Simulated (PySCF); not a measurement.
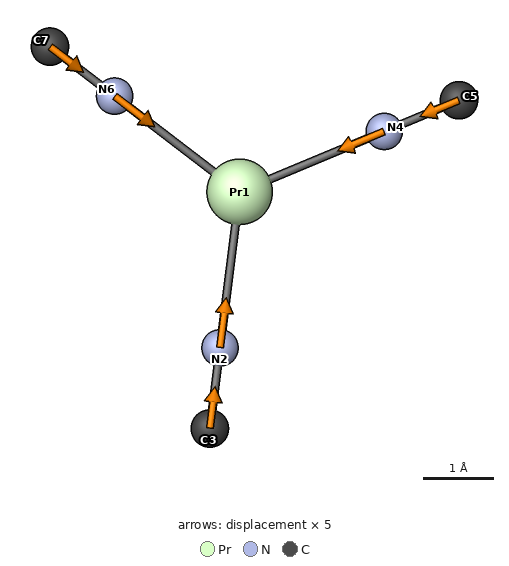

This is a relaxation of PrC$_{3}$N$_{3}$ (charge +1). The starting structure is drawn; orange arrows show the displacements, magnified 5 times. The two geometries are superimposed by the best rigid fit.

Style: ball-and-stick. Shown face on.

Method: RKS PBE0, Pr lcecp-2-SVP with ECP47, N def2-SVP, C def2-SVP; non-relativistic Hamiltonian with scalar-relativistic core potentials; density fitting in PySCF 2.14.0. Settings: symmetry kept (D3h).

> What happened in the run?

After 4 geometry steps the energy has fallen by 70.4 kJ/mol. The largest force component goes from 5 to 0.0028 eV/Å. The largest moves after the best rigid fit, 0.15 Å, are those of N2, N4 and N6. By element the largest moves are N 0.15 Å, C 0.13 Å. Pr stays in place. Among the contacts that change: Pr1–N2 2.283 → 2.133 Å, Pr1–C3 3.463 → 3.337 Å, N2–C3 1.180 → 1.204 Å. The run took 25 s on 2 threads of Arm Neoverse V1, with other jobs on the host, peak memory 0.92 GiB.
